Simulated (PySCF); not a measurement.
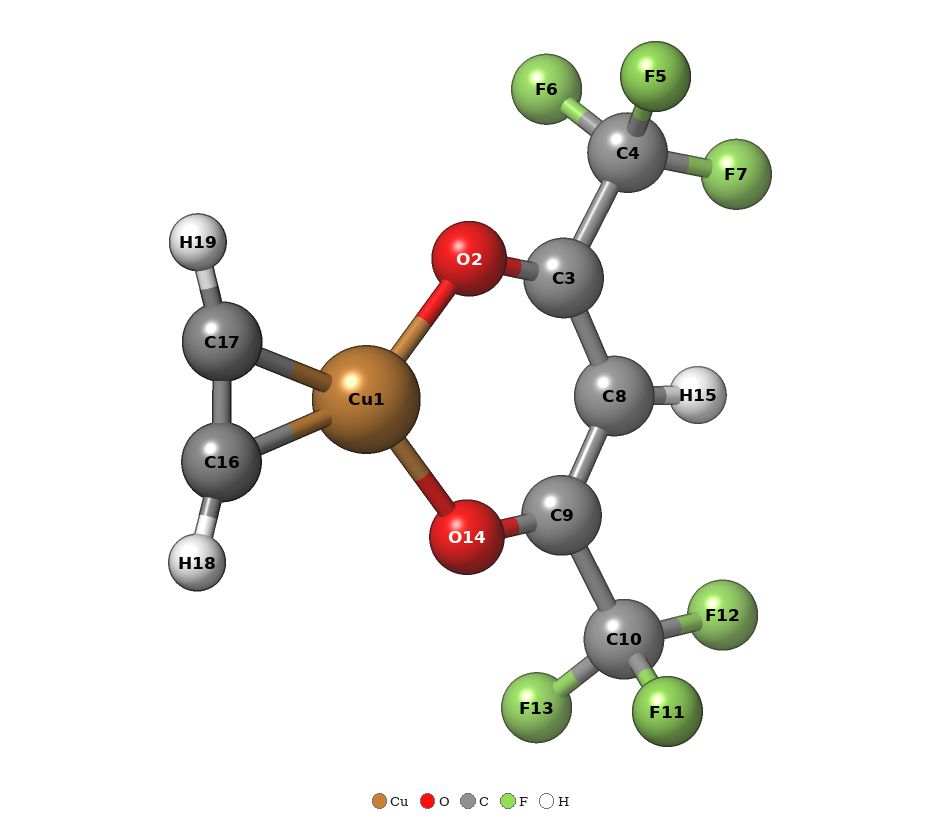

Charge 0, singlet. Computed geometry: PBE0-D3(BJ)/def2-SVP optimisation. No frequency run is at hand to confirm it as a minimum.

Give these bond angles: Cu1–O14–C9, Cu1–C16–C17, Cu1–C17–C16, O2–Cu1–C16, O2–C3–C8, C3–C4–F6, C3–C8–H15, F5–C4–F6, F5–C4–F7, C9–C10–F12, F12–C10–F13, O14–Cu1–C17.

```
      angle  degrees
 Cu1–O14–C9    122.8
Cu1–C16–C17     71.5
Cu1–C17–C16     71.7
 O2–Cu1–C16    151.0
   O2–C3–C8    128.5
   C3–C4–F6    109.7
  C3–C8–H15    118.8
   F5–C4–F6    108.2
   F5–C4–F7    108.0
 C9–C10–F12    112.8
F12–C10–F13    108.0
O14–Cu1–C17    150.8
```

Cost: the PBE0-D3(BJ)/def2-SVP geometry optimisation behind this (19 atoms in its input) took 14 min of wall time on 2 threads of Intel Xeon 6975P-C, with a peak memory of 2.2 GiB. The host was shared with other jobs.
